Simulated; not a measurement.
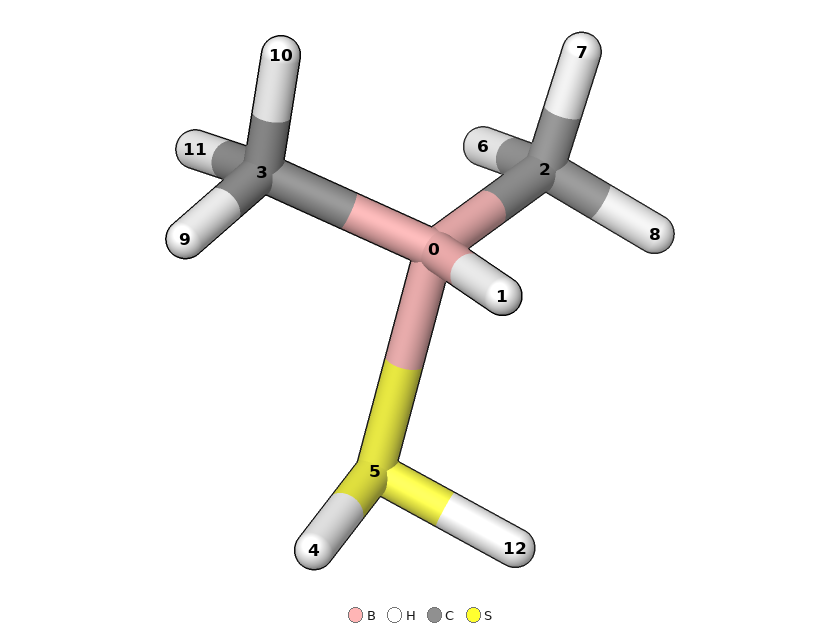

Starting geometry of the run. Atoms are numbered from 0, in the order of the input.

The calculation was set up as follows.

```yaml
crystal:
  periodic: [false, false, false]
  atoms:
    - {symbol: B, position_ang: [0.130396, -0.380413, 0.086030]}
    - {symbol: H, position_ang: [0.002709, -1.483651, 0.570809]}
    - {symbol: C, position_ang: [0.085026, -0.317902, -1.511348]}
    - {symbol: C, position_ang: [1.171160, 0.582879, 0.825366]}
    - {symbol: H, position_ang: [-1.808370, 0.142252, 1.922390]}
    - {symbol: S, position_ang: [-1.736406, 0.478046, 0.622971]}
    - {symbol: H, position_ang: [0.032799, 0.701060, -1.911395]}
    - {symbol: H, position_ang: [1.021565, -0.748162, -1.885942]}
    - {symbol: H, position_ang: [-0.720768, -0.901924, -1.967995]}
    - {symbol: H, position_ang: [1.084197, 0.596237, 1.916786]}
    - {symbol: H, position_ang: [2.179304, 0.211359, 0.605881]}
    - {symbol: H, position_ang: [1.141229, 1.619466, 0.470898]}
    - {symbol: H, position_ang: [-2.582739, -0.499247, 0.255550]}
basis:
  gaussian: {orbitals: def2-SVP}
hamiltonian: {xc: {name: BLYP}, dispersion: d4}
neb:
  images: 3
  climbing: immediate
  max_iterations: 25
  initial_path: idpp
  final_atoms:
    - {symbol: B, position_ang: [-0.218947, 0.530977, -0.009847]}
    - {symbol: H, position_ang: [0.075330, -2.778239, 1.229478]}
    - {symbol: C, position_ang: [-0.131504, -0.092272, -1.444124]}
    - {symbol: C, position_ang: [1.068143, 0.984949, 0.762028]}
    - {symbol: H, position_ang: [-0.409425, -2.225054, 1.360604]}
    - {symbol: S, position_ang: [-1.785440, 0.777374, 0.835083]}
    - {symbol: H, position_ang: [0.090833, 0.713037, -2.156177]}
    - {symbol: H, position_ang: [0.705267, -0.793874, -1.519236]}
    - {symbol: H, position_ang: [-1.038083, -0.592267, -1.789084]}
    - {symbol: H, position_ang: [0.885155, 1.546116, 1.679938]}
    - {symbol: H, position_ang: [1.649070, 0.092921, 1.027201]}
    - {symbol: H, position_ang: [1.719301, 1.580464, 0.113606]}
    - {symbol: H, position_ang: [-2.609601, 0.255869, -0.089472]}
```

It was started with:

```sh
dft run in.yaml --threads 4 --pin off --events-out ev --progress --plain --max-ram 9574MiB
```

Output (its end):

```
mean field -13724.09692818 eV, -504.3512595836 hartree, gradient 1.8e-6 eV, S^2 0.000000; 0 other end points of the search recorded, 0 dependent functions left out
the calculation of the forces begins
reference -13724.09723937 eV, -504.3512710197 hartree; 21, 21 occupied and 84, 84 virtual orbitals, 1197 factors
these checks for a lower state are left out or cut short: stability, starts, cluster_reference, orbital_swaps, neighbouring_geometries, increment
1197 factors; their error is unknown
mean field -13724.32468125 eV, -504.3596293546 hartree, gradient 1.3e-6 eV, S^2 0.000000; 0 other end points of the search recorded, 0 dependent functions left out
the calculation of the forces begins
reference -13724.32499754 eV, -504.3596409781 hartree; 21, 21 occupied and 84, 84 virtual orbitals, 1197 factors
these checks for a lower state are left out or cut short: stability, starts, cluster_reference, orbital_swaps, neighbouring_geometries, increment
1197 factors; their error is unknown
mean field -13724.00618768 eV, -504.3479249319 hartree, gradient 2.4e-6 eV, S^2 0.000000; 0 other end points of the search recorded, 0 dependent functions left out
the calculation of the forces begins
reference -13724.00649730 eV, -504.3479363102 hartree; 21, 21 occupied and 84, 84 virtual orbitals, 1197 factors
NEB iter  13: max|band force component| = 2.578e-2 eV/Å  barrier→ = 0.4436 eV  barrier← = 1.1270 eV  CI = image 2  CI's point: of a kind that is not told: the force calls were inconclusive, a negative curvature could not be distinguished from the path's own, the only one lies far off the path, or fixed occupations may fill a level only in part  Δτ_max = 0.0000 Å  (1344 SCF iters)
WARN: NEB end point (image 0): the path dips 0.039893 eV below it before the top, so the barrier from the dip is that much higher. The path crosses a lower well, or the end point is a saddle point, which neb.relax_end_points tests for
Total energy: -13724.53545846 eV, -504.3673752740 hartree
Atom 0 at     0.035955    -0.158039     0.170222 Å, force    -0.005947     0.025044     0.000900 eV/Å
Atom 1 at     0.016122    -1.313951     0.823348 Å, force    -0.004272    -0.027636     0.006221 eV/Å
Atom 2 at    -0.017755    -0.448127    -1.396106 Å, force     0.003689    -0.002116     0.012115 eV/Å
Atom 3 at     1.132656     0.777969     0.856585 Å, force    -0.012321     0.000239    -0.020289 eV/Å
Atom 4 at    -0.907667    -0.798459     1.064088 Å, force    -0.002098     0.005313     0.011217 eV/Å
Atom 5 at    -1.863339     0.538721     0.881820 Å, force    -0.000889     0.000872    -0.004245 eV/Å
Atom 6 at    -0.148265     0.501485    -1.958217 Å, force     0.001733    -0.007111    -0.002523 eV/Å
Atom 7 at     0.940792    -0.898516    -1.735598 Å, force    -0.003194     0.005164    -0.010622 eV/Å
Atom 8 at    -0.830819    -1.136471    -1.708080 Å, force     0.009759     0.010572     0.010053 eV/Å
Atom 9 at     1.004976     0.912464     1.950806 Å, force    -0.002982    -0.008566    -0.011680 eV/Å
Atom 10 at     2.148110     0.356385     0.693685 Å, force     0.005118     0.008957     0.000369 eV/Å
Atom 11 at     1.118850     1.787541     0.392494 Å, force     0.004811    -0.009133     0.010186 eV/Å
Atom 12 at    -2.629515    -0.121002    -0.035047 Å, force     0.006592    -0.001599    -0.001703 eV/Å
Dipole moment:    -0.090169    -0.189084    -0.052137 e Å
```

The calculation finished and met its thresholds.

Run time: the run behind this (13 atoms in its input) took 65 s of wall time on 4 threads of Arm Neoverse V2. The host was shared with other jobs. The program was a development build.
